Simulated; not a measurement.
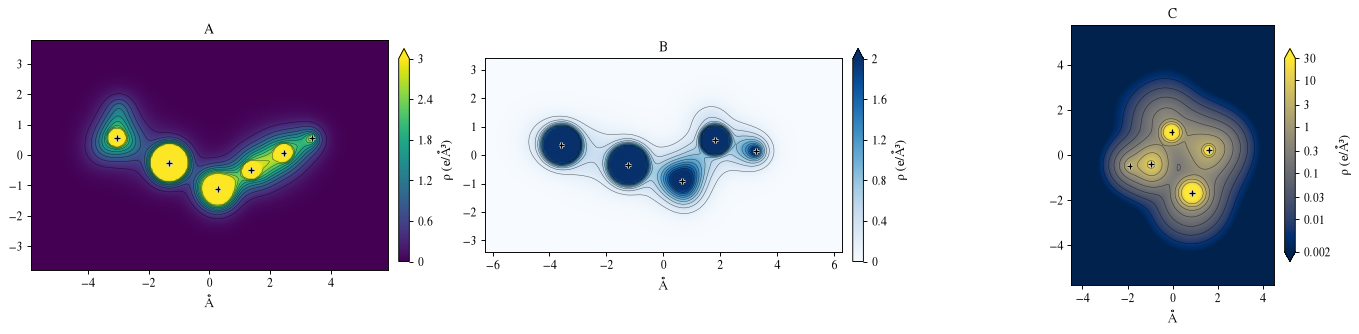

The electron density of 3 systems, each on a plane through atoms (crosses mark nuclei in the plane).

Computed with RKS PBE0-D4/def2-TZVPP.

System 1: CH9GaGeOSi, the plane of atoms Si2, C4 and Ga5. Geometry: PBE0-D4/def2-TZVP.

```xyz
14

O    -0.8988    0.8858    0.9289
Si    0.6137    0.5696    0.2080
Ge    1.5084   -1.4375    1.1307
C     0.0055    0.4701   -1.5215
Ga   -1.9527    0.6002   -1.0225
H    -1.0719    0.8354    1.8699
H     1.5113    1.7128    0.5362
H     1.4676   -1.4036    2.6715
H     0.7017   -2.6612    0.6638
H     2.9735   -1.6278    0.7029
H     0.3324    1.3029   -2.1453
H     0.2386   -0.4726   -2.0175
H    -2.6948    1.9690   -1.2202
H    -2.7345   -0.7431   -0.7850
```

System 2: CH7GaSiZn, the plane of atoms Si1, C2 and Zn3. Geometry: PBE0-D4/def2-TZVP.

```yaml
atoms:
  - { symbol: Si, position_ang: [-1.2854, 1.3637, 1.0579] }
  - { symbol: C, position_ang: [-0.1767, -0.1002, 1.3237] }
  - { symbol: Zn, position_ang: [0.6529, -0.7374, -0.3425] }
  - { symbol: Ga, position_ang: [1.6809, -1.5309, -2.4148] }
  - { symbol: H, position_ang: [-2.3754, 1.0278, 0.0962] }
  - { symbol: H, position_ang: [-1.9363, 1.8668, 2.3026] }
  - { symbol: H, position_ang: [-0.5191, 2.5012, 0.4708] }
  - { symbol: H, position_ang: [0.6216, 0.1585, 2.0280] }
  - { symbol: H, position_ang: [-0.7474, -0.9273, 1.7600] }
  - { symbol: H, position_ang: [3.0548, -0.9690, -2.9619] }
  - { symbol: H, position_ang: [1.0302, -2.6533, -3.3201] }
```

System 3: C3H4OZn, the plane of atoms C2, O3 and Zn4. Geometry: PBE0-D4/def2-TZVP.

```xyz
9

C    -1.4625    2.0368    2.0324
C    -0.5604    1.7925    1.2720
O     0.4059    1.5532    0.4682
Zn    0.5495   -0.0321   -0.4058
C     0.7939   -1.6656   -1.3757
H    -2.2476    2.2736    2.7064
H    -0.1461   -2.2178   -1.4179
H     1.1225   -1.4537   -2.3943
H     1.5447   -2.2869   -0.8853
```

> Match each panel to its system.

Panel A is system 3, C3H4OZn: the plane holds C, O, Zn and H. C–C (1.20 Å): ρ is about 2.7 e/Å³ halfway. Panel B is system 2, CH7GaSiZn: the plane holds Si, C, Zn, Ga and H. C–Si (1.86 Å): ρ is about 0.96 e/Å³ halfway. Panel C is system 1, CH9GaGeOSi: the plane holds O, Si, C, Ga and H. Si–O (1.71 Å): ρ at the midpoint is about 1 e/Å³.

Run times: 3 timed runs behind this (PBE0-D4/def2-TZVPP single point; inputs of 9 to 14 atoms) took 3 to 4.4 s of wall time each, on 2 threads of AMD EPYC 7R13, plus one NVIDIA H100 GPU for 2 of the runs. Launch command of the longest: `dft run in.yaml --threads 2 --pin off --events-out ev --progress --plain --max-ram 22528MiB --backend cpu`. The hosts and some GPUs were shared, and the program was a development build.
